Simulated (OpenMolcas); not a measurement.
**TiH4 (SMILES [H][Ti]([H])([H])[H]): levels of theory compared**

Wanted: a comparison of 6 runs (HF/STO-3G, B3LYP/6-31G*, PBE0/def2-SVP, MP2/def2-SVP, SOS-MP2/ANO-RCC-VDZ, RI-MP2/cc-pVTZ-DK) of TiH4. 

Program for the calculation: OpenMolcas 26.06.

2 further runs of the same task are left out: 2 set aside as unsound or not needed.

## 1. The molecule

TiH4: 5 atoms, total charge 0, spin state singlet. As SMILES, `[H][Ti]([H])([H])[H]`. Geometry: a GFN2-xTB relaxation, a rough one for these elements and not checked as a minimum.

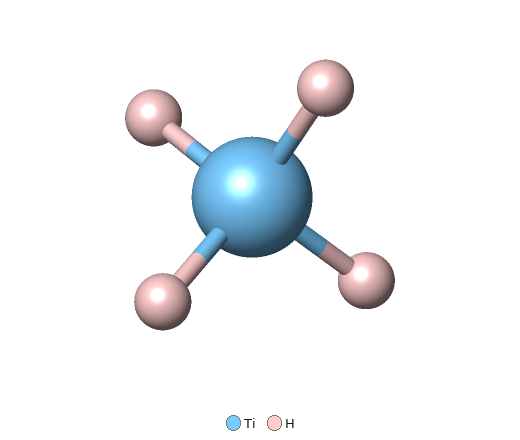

Viewed from a chosen angle; titanium blue, hydrogen pink.

## 2. Energy and forces at HF/STO-3G (run 1)

File geom.xyz:

```xyz
5

Ti    -0.000010    -0.000210    -0.000150
H      0.010960    -0.016820     1.730970
H      1.628940     0.010440    -0.586290
H     -0.824250     1.416520    -0.557510
H     -0.815640    -1.409940    -0.587010
```

File job.input:

```
>>> EXPORT MOLCAS_PRINT=2
&GATEWAY
BasLib
$CurrDir
Coord
geom.xyz
Basis
STO-3G
Group
NoSym
&SEWARD
&SCF
Thresholds
1e-10 1e-07 1e-07 1e-05
PrOrbitals
1 2
&ALASKA
```

The basis set STO-3G is read from a file made from the Basis Set Exchange's data (not shown).

Started as:

```console
$ export MOLCAS_MEM=1860
$ pymolcas job.input > job.log
```

The log of the run:

```text
--- Start Module: gateway ---
[...]
--- Stop Module: gateway /rc=_RC_ALL_IS_WELL_ ---
[...]
      Basis functions           22
[...]
--- Start Module: scf ---
[...]
       Convergence after  10 Iterations
[...]
::    Total SCF energy                               -842.0457414846
[...]
      Total spin, S                                     0.0000000000
[...]
      Total electronic charge=   26.000000
      Total            charge=   -0.000000
[...]
      Dipole Moment (debye):
      Origin of the operator (angstrom)=   -0.0000   -0.0002   -0.0001
                   X= -8.1403E-05               Y= -1.9478E-03               Z= -1.4256E-03           Total=  2.4151E-03
      Quadrupole Moment (debye*angstrom):
[...]
--- Stop Module: scf /rc=_RC_ALL_IS_WELL_ ---
--- Start Module: alaska ---
[...]
 *              Molecular gradients               *
 **************************************************
  Irreducible representation: a
 ------------------------------------------------------------------------------------------
                              X                       Y                       Z
 ------------------------------------------------------------------------------------------
  TI1              -9.73966592044179E-06   -7.18825839784833E-05   -5.13477424520610E-05
  H2                1.54634873408374E-04   -1.71916992967744E-04    2.13134979206346E-02
  H3                2.00579332502864E-02    1.27719353608485E-04   -7.18628973659530E-03
  H4               -1.01647376759675E-02    1.74363038919609E-02   -6.84206880548710E-03
  H5               -1.00380907818103E-02   -1.73202236686172E-02   -7.23379163609383E-03
 ------------------------------------------------------------------------------------------
--- Stop Module: alaska /rc=_RC_ALL_IS_WELL_ ---
[...]
```

Wall time 1.6 s (1 thread of Arm Neoverse V2, shared host); peak memory 0.37 GiB.

## 3. Energy and forces at B3LYP/6-31G(d) (spherical functions) (run 2)

File input.xyz:

```xyz
5

Ti    -0.000010    -0.000210    -0.000150
H      0.010960    -0.016820     1.730970
H      1.628940     0.010440    -0.586290
H     -0.824250     1.416520    -0.557510
H     -0.815640    -1.409940    -0.587010
```

File calc.input:

```
&gateway
  baslib = $CurrDir
  coord = input.xyz
  basis = 6-31Gs
  group = NoSym

&seward
  gridinput
  Grid=UltraFine
  End of Grid

&scf
  ksdft = B3LYP
  thresholds = 1e-10 1e-07 1e-07 1e-05
  prorbitals = 0

&alaska
```

The basis set 6-31G* is read from a file made from the Basis Set Exchange's data (not shown).

Started as:

```console
$ export MOLCAS_MEM=1860
$ pymolcas calc.input > calc.log
```

The log of the run:

```text
--- Start Module: gateway ---
[...]
--- Stop Module: gateway /rc=_RC_ALL_IS_WELL_ ---
[...]
      Basis functions           42
[...]
--- Start Module: scf ---
[...]
       Convergence after  11 Iterations
[...]
::    Total KS-DFT energy                            -851.6884548542
[...]
      Total spin, S                                     0.0000000000
[...]
      Total electronic charge=   26.000000
      Total            charge=   -0.000000
[...]
      Dipole Moment (debye):
      Origin of the operator (angstrom)=   -0.0000   -0.0002   -0.0001
                   X= -9.1684E-05               Y= -1.4267E-03               Z= -1.0415E-03           Total=  1.7687E-03
      Quadrupole Moment (debye*angstrom):
[...]
--- Stop Module: scf /rc=_RC_ALL_IS_WELL_ ---
[...]
--- Start Module: alaska ---
[...]
 *              Molecular gradients               *
 **************************************************
  Irreducible representation: a
 ------------------------------------------------------------------------------------------
                              X                       Y                       Z
 ------------------------------------------------------------------------------------------
  TI1              -5.09047269615123E-06   -3.22911805911447E-05   -2.25852114073568E-05
  H2                6.13557580503230E-05   -5.53493220455323E-05    7.71720754608385E-03
  H3                7.26499311619921E-03    4.26789339947019E-05   -2.59507403903037E-03
  H4               -3.68683421629123E-03    6.31021302365031E-03   -2.47540889015152E-03
  H5               -3.63442418526505E-03   -6.26525145500256E-03   -2.62413940549133E-03
 ------------------------------------------------------------------------------------------
--- Stop Module: alaska /rc=_RC_ALL_IS_WELL_ ---
[...]
```

Run time: 7.8 s. Hardware: 1 thread of Arm Neoverse V2, shared host; peak memory 0.38 GiB.

## 4. Energy and gradient at PBE0/def2-SVP (run 3)

File mol.inp:

```
* H4Ti Kohn-Sham DFT

&GATEWAY
 BasLib = $CurrDir
 BasisSet
 Ti.def2-SVP....
 Ti1 -0.000010 -0.000210 -0.000150 angstrom
 End of Basis
 BasisSet
 H.def2-SVP....
 H2 0.010960 -0.016820 1.730970 angstrom
 H3 1.628940 0.010440 -0.586290 angstrom
 H4 -0.824250 1.416520 -0.557510 angstrom
 H5 -0.815640 -1.409940 -0.587010 angstrom
 End of Basis

&SEWARD
 GridInput
 Grid=UltraFine
 End of Grid

&SCF
 KSDFT = PBE0
 Thresholds = 1e-10 1e-07 1e-07 1e-05
 PrOrbitals = 1

&ALASKA
```

The basis set def2-SVP is read from a file made from the Basis Set Exchange's data (not shown).

Started as:

```console
$ export MOLCAS_MEM=1860
$ pymolcas mol.inp > mol.log
```

The log of the run:

```text
--- Start Module: gateway ---
[...]
--- Stop Module: gateway /rc=_RC_ALL_IS_WELL_ ---
[...]
      Basis functions           51
[...]
--- Start Module: scf ---
[...]
       Convergence after  11 Iterations
[...]
::    Total KS-DFT energy                            -851.4025703398
[...]
      Total spin, S                                     0.0000000000
[...]
      Total electronic charge=   26.000000
      Total            charge=   -0.000000
[...]
      Dipole Moment (debye):
      Origin of the operator (angstrom)=   -0.0000   -0.0002   -0.0001
                   X= -8.5956E-05               Y= -1.3663E-03               Z= -9.8758E-04           Total=  1.6880E-03
      Quadrupole Moment (debye*angstrom):
[...]
--- Stop Module: scf /rc=_RC_ALL_IS_WELL_ ---
[...]
--- Start Module: alaska ---
[...]
 *              Molecular gradients               *
 **************************************************
  Irreducible representation: a
 ------------------------------------------------------------------------------------------
                              X                       Y                       Z
 ------------------------------------------------------------------------------------------
  TI1              -2.47742643569217E-06   -3.31310241104923E-05   -2.17953238774544E-05
  H2                7.57616747801802E-05   -7.73991917530567E-05    9.79461815635752E-03
  H3                9.21781496240959E-03    5.43512163851678E-05   -3.29932907859898E-03
  H4               -4.67699984496517E-03    8.01467287712176E-03   -3.14265893260690E-03
  H5               -4.61409936578283E-03   -7.95849387764935E-03   -3.33083482127772E-03
 ------------------------------------------------------------------------------------------
--- Stop Module: alaska /rc=_RC_ALL_IS_WELL_ ---
[...]
```

It took 8.4 s on 1 thread of Arm Neoverse V2, shared host; peak memory 0.38 GiB.

Runs 4 to 5 aren't shown in full; the table further down has their settings and results.

## 5. The energy at RI-MP2/cc-pVTZ-DK (DKH8, RICD fitting) (run 6)

File mol.xyz:

```xyz
5

Ti    -0.000010    -0.000210    -0.000150
H      0.010960    -0.016820     1.730970
H      1.628940     0.010440    -0.586290
H     -0.824250     1.416520    -0.557510
H     -0.815640    -1.409940    -0.587010
```

File test.inp:

```
>>> EXPORT MOLCAS_PRINT=2

&GATEWAY
 COORD = mol.xyz
 BASIS = cc-pVTZ-DK
 GROUP = NoSym
 RICD

&SEWARD
 RELATIVISTIC = R08O02
 EXPERT

&SCF
 PRORBITALS = 1 2

&MBPT2
 FROZEN = 5
```

Started as:

```console
$ export MOLCAS_MEM=1860
$ pymolcas test.inp > test.log
```

The log of the run:

```text
--- Start Module: gateway ---
[...]
--- Stop Module: gateway /rc=_RC_ALL_IS_WELL_ ---
[...]
 ###    WARNING:  EXPERT option is ON!                                       ###
 ###############################################################################
               SEWARD will generate:
[...]
      Basis functions          124
[...]
--- Start Module: scf ---
[...]
       Convergence after  10 Iterations
[...]
::    Total SCF energy                               -854.9752185137
[...]
      Total spin, S                                     0.0000000000
[...]
      Total electronic charge=   26.000000
      Total            charge=   -0.000000
[...]
      Dipole Moment (debye):
      Origin of the operator (angstrom)=   -0.0000   -0.0002   -0.0001
                   X= -1.0654E-04               Y= -1.4401E-03               Z= -1.0279E-03           Total=  1.7725E-03
      Quadrupole Moment (debye*angstrom):
[...]
--- Stop Module: scf /rc=_RC_ALL_IS_WELL_ ---
[...]
--- Start Module: mbpt2 ---
[...]
WARNING!
Default frozen orbitals as non valence orbitals is overwritten by user input.
Default values:   6
[...]
       Reference weight ( Cref**2 )         =        0.87597
::    Total MBPT2 energy                             -855.4127131967
[...]
--- Stop Module: mbpt2 /rc=_RC_ALL_IS_WELL_ ---
[...]
```

It took 8.7 s on 1 thread of Arm Neoverse V2, shared host.

## 6. All runs side by side

```
run                                               level  integration grid      task  energy (Eh)  dipole moment (D) of the reference  HOMO energy (eV)  LUMO energy (eV)  wall time
  1                                           HF/STO-3G                 –  gradient  -842.045741                                0.00            -10.67              6.05      1.6 s
  2                  B3LYP/6-31G* (spherical functions)         UltraFine  gradient  -851.688455                                0.00             -8.72             -3.26      7.8 s
  3                                       PBE0/def2-SVP         UltraFine  gradient  -851.402570                                0.00             -8.84             -2.97      8.4 s
  4                                        MP2/def2-SVP                 –    energy  -850.780140                                0.00            -12.33              1.18        2 s
  5  SOS-MP2/ANO-RCC-VDZ (DKH2, Cholesky decomposition)                 –    energy  -855.211022                                0.00            -12.39              0.88      2.7 s
  6              RI-MP2/cc-pVTZ-DK (DKH8, RICD fitting)                 –    energy  -855.412713                                0.00            -12.26              0.73      8.7 s
```

## 7. Summary of results

| quantity | value |
| --- | --- |
| run 6: total energy | -855.41271 Eh |
| run 6: dipole moment (mean-field density) | 0.00 D |
| run 6: HOMO energy (Hartree–Fock orbitals) | -12.26 eV |
| run 6: LUMO energy (Hartree–Fock orbitals) | 0.73 eV |
| run 6: HOMO–LUMO gap (Hartree–Fock orbitals) | 12.99 eV |
| run 6: correlation energy (5 core orbitals frozen) | -437.5 mEh |

Over runs 1, 2, 3 the HOMO–LUMO gap runs from 5.46 eV (B3LYP/6-31G*) to 16.71 eV (HF/STO-3G). The two ends differ in method and basis. Totals of different functionals can't be ranked against each other. Some runs of one species differ in core potentials or relativity; totals across that change don't compare. In run 1 the basis is minimal, so the values are rough. All runs together took 31 s, the longest 8.7 s.
